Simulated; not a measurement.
Q: 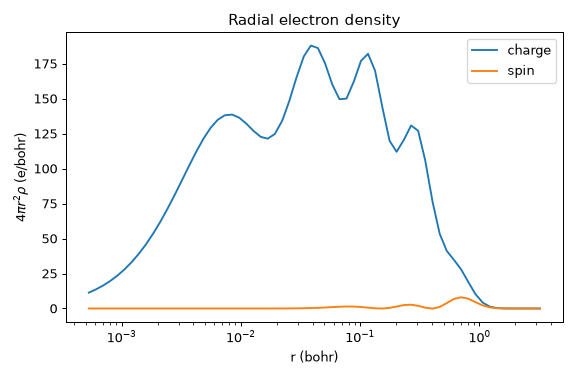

The figure shows the radial density 4 pi r^2 rho of an atom or ion with 72 electrons. Calculated with a radial shooting solver on a logarithmic mesh with Libxc functionals: scalar-relativistic Kohn-Sham, r2SCAN, spin-polarised, spherical densities, finite nucleus; meta-GGA in the generalised Kohn-Sham scheme; Fermi nuclear charge, rms radius of each element as measured or else 0.836 A^(1/3) + 0.57 fm. Describe its shells and estimate the nuclear charge.

A: D(r) has 4 maxima, at r = 0.00804, 0.0402, 0.114, 0.278 bohr, and minima at 0.0164, 0.0714, 0.200 bohr, inside which lie 1.83, 10.79, 30.24 electrons. The innermost maximum, from 1s, lies near gamma/Z bohr with gamma = sqrt(1 - (Z/c)^2) = 0.721, here 0.00759 bohr (found: 0.00804), and its height grows with Z. The curve was computed for the americium ion Am23+ (Z = 95) in [Xe] 4f14 5d4; at this resolution the neighbouring elements of the same electron count fit nearly as well.

The calculation behind this needed 0.28 s on one thread (processor not recorded).
